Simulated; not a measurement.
C$_{2}$H$_{5}$FN$_{2}$O: several calculations on one system

## 1. Relaxation

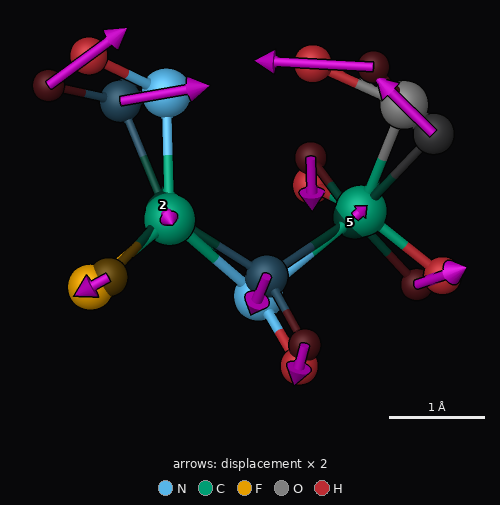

This is a relaxation of C2H5FN2O. The starting structure is drawn faded, the final one solid; purple arrows show the displacements, magnified 2 times. The two geometries are superimposed by the best rigid fit.

A ball-and-stick model, seen at a tilt.

The run was meant to prepare an end point of a later path (torsion) calculation, from a guessed geometry; whether the relaxed structure still is that end point isn't judged here.

The calculation used an electronic-structure code, RKS PBE-D4/STO-3G. Set-up: no spin polarisation; force threshold 0.015 eV/Å; at most 40 steps.

**Describe the change and its energy.**

An H atom moves most after the best rigid fit: 0.65 Å. Largest moves by element: H 0.65 Å, N 0.51 Å, O 0.44 Å, F 0.22 Å, C 0.11 Å. Among the contacts that change: C–N 1.457 → 1.578 Å, C–N 1.327 → 1.440 Å, H–N 0.977 → 1.074 Å, H–O 0.996 → 1.073 Å. Among the angles between lasting bonds that change: N–C–H 116.0° → 102.0°, N–C–N 133.0° → 119.5°, N–C–F 115.8° → 125.8°. After 12 accepted moves (13 points after the start) the energy has fallen by 43.4 kcal/mol. The largest force component goes from 5.6 to 0.0075 eV/Å. The line search rejected the trial step at point 9 of the run, counted from 0.

Limits of the set-up: STO-3G is a minimal basis, so the numbers are rough.

## 2. Relaxation

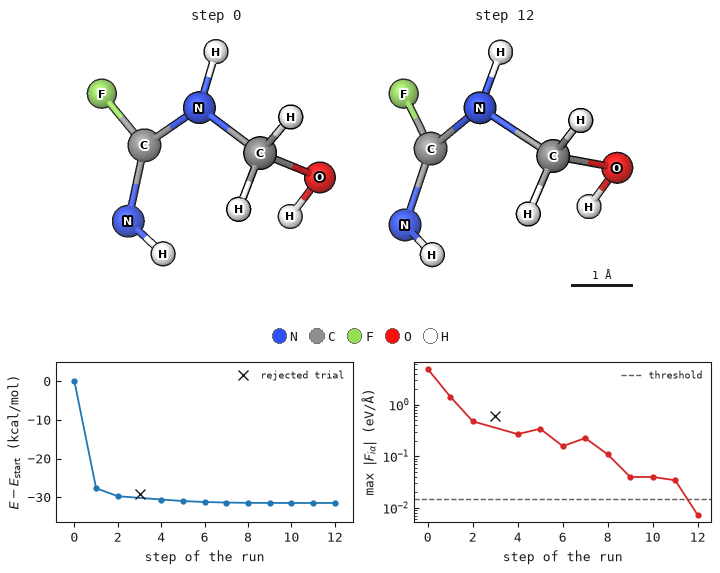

First and last geometry of a relaxation of C2H5FN2O, with the history of the run. The picture is a ball-and-stick view, seen at a tilt.

The run was meant to prepare an end point of a later path (torsion) calculation, from a guessed geometry; whether the relaxed structure still is that end point isn't judged here.

Level of theory: RKS PBE-D4/STO-3G. (no spin polarisation; force threshold 0.015 eV/Å; at most 40 steps)

### Read the history and describe the run.

It converged. After 11 accepted moves (12 points after the start) the energy has fallen by 31.5 kcal/mol. Largest force component: 4.9 eV/Å at the start, 0.0072 eV/Å at the end. The line search rejected the trial step at point 3 of the run, counted from 0. The atom that moves furthest after the best rigid fit is an H atom (0.44 Å). Largest moves by element: H 0.44 Å, F 0.37 Å, N 0.26 Å, O 0.23 Å, C 0.10 Å. Some distances before and after: C–N 1.327 → 1.481 Å, H–N 0.977 → 1.083 Å, C–N 1.457 → 1.530 Å, H–N 0.997 → 1.066 Å. Bond angles that change, for instance: C–N–H 119.5° → 107.4°, N–C–H 116.0° → 105.8°, N–C–O 106.5° → 115.5°. The run took 37 s on 1 thread of Arm Neoverse V1, with other jobs on the host, peak memory 0.14 GiB.

Limits of the set-up: STO-3G is a minimal basis, so the numbers are rough.

## 3. Path

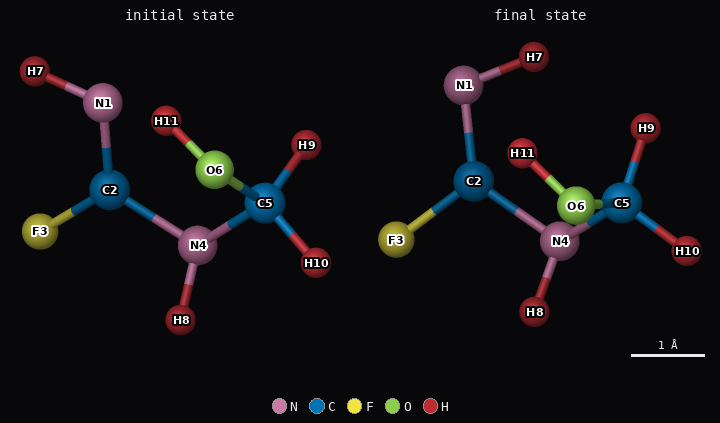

The two relaxed end points of a path for C$_{2}$H$_{5}$FN$_{2}$O. A ball-and-stick model, seen at a tilt.

These are results of RKS PBE-D4/STO-3G, not measurements.

The input:
```yaml
crystal:
  periodic: [false, false, false]
  atoms:
    - { symbol: "N", position_ang: [0.486351, -1.031089, 1.0583] }
    - { symbol: C, position_ang: [0.676971, -0.946884, -0.272404] }
    - { symbol: F, position_ang: [1.568182, -1.698571, -1.007588] }
    - { symbol: "N", position_ang: [-0.134515, -0.046089, -1.049672] }
    - { symbol: C, position_ang: [-0.927711, 0.955759, -0.123309] }
    - { symbol: O, position_ang: [-0.193448, 1.433035, 1.001963] }
    - { symbol: H, position_ang: [1.125298, -1.811568, 1.426155] }
    - { symbol: H, position_ang: [0.465992, 0.445467, -1.777588] }
    - { symbol: H, position_ang: [-1.84801, 0.356951, 0.13661] }
    - { symbol: H, position_ang: [-1.224319, 1.809632, -0.780956] }
    - { symbol: H, position_ang: [0.070609, 0.476458, 1.40909] }
basis:
  gaussian: { orbitals: STO-3G }
hamiltonian:
  xc: pbe
  dispersion: d4
neb:
  order_check: false
  images: 7
  f_tol: 0.05
  max_iterations: 60
  initial_path: idpp
  final_atoms:
    - { symbol: "N", position_ang: [0.64553731, -1.83052906, 0.80035249] }
    - { symbol: C, position_ang: [0.82219448, -1.07550959, -0.28619817] }
    - { symbol: F, position_ang: [1.98440894, -1.22822246, -1.00753407] }
    - { symbol: "N", position_ang: [-0.08724215, -0.12626906, -0.96725498] }
    - { symbol: C, position_ang: [-0.86277627, 0.80376947, -0.0327259] }
    - { symbol: O, position_ang: [-0.05733713, 1.79132618, 0.68363028] }
    - { symbol: H, position_ang: [-0.33890874, -1.5542962, 1.15598274] }
    - { symbol: H, position_ang: [0.50502323, 0.46665615, -1.62560917] }
    - { symbol: H, position_ang: [-1.45656335, 0.13128666, 0.64407641] }
    - { symbol: H, position_ang: [-1.56700806, 1.38517673, -0.67535287] }
    - { symbol: H, position_ang: [0.47807174, 1.17971218, 1.33123424] }
```

Launched with:
```bash
dft run input.yaml --threads 1 --pin off --max-ram 2048MiB --backend cpu --events-out ev --progress --plain --runs-dir out
```

> Predict the minimum-energy path and its barrier.

The highest point, image 3, lies 27.0 kcal/mol above the start and 15.8 kcal/mol above the end; the end is at +11.2 kcal/mol relative to the start. The motion is a rotation about the N1–C2 bond by about 175°, with a turn of about 30° about N4–C5. No bond forms or breaks between the ends. Among the angles between lasting bonds that change up to the highest image: C2–N1–H7 107.4° → 113.9°, C2–N4–H8 109.9° → 116.1°. The band converged in 11 iterations, with a climbing image at the top. At the top, the vibrational analysis gives one imaginary mode (711i cm⁻¹), as a transition state must have.

Energies of the converged images:

```json
{"image": "0", "path (Å)": "0.00", "E (kcal/mol)": "0.0"}
{"image": "1", "path (Å)": "0.46", "E (kcal/mol)": "5.4"}
{"image": "2", "path (Å)": "0.93", "E (kcal/mol)": "18.7"}
{"image": "3", "path (Å)": "1.39", "E (kcal/mol)": "27.0"}
{"image": "4", "path (Å)": "1.81", "E (kcal/mol)": "20.2"}
{"image": "5", "path (Å)": "2.23", "E (kcal/mol)": "14.1"}
{"image": "6", "path (Å)": "2.65", "E (kcal/mol)": "12.2"}
{"image": "7", "path (Å)": "3.07", "E (kcal/mol)": "11.4"}
{"image": "8", "path (Å)": "3.49", "E (kcal/mol)": "11.2"}
```

The geometry at the top of the path:

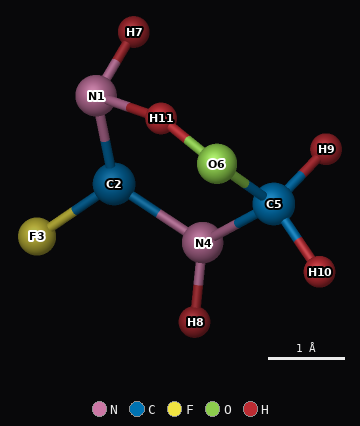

Limits of the set-up: STO-3G is a minimal basis, so the numbers are rough.
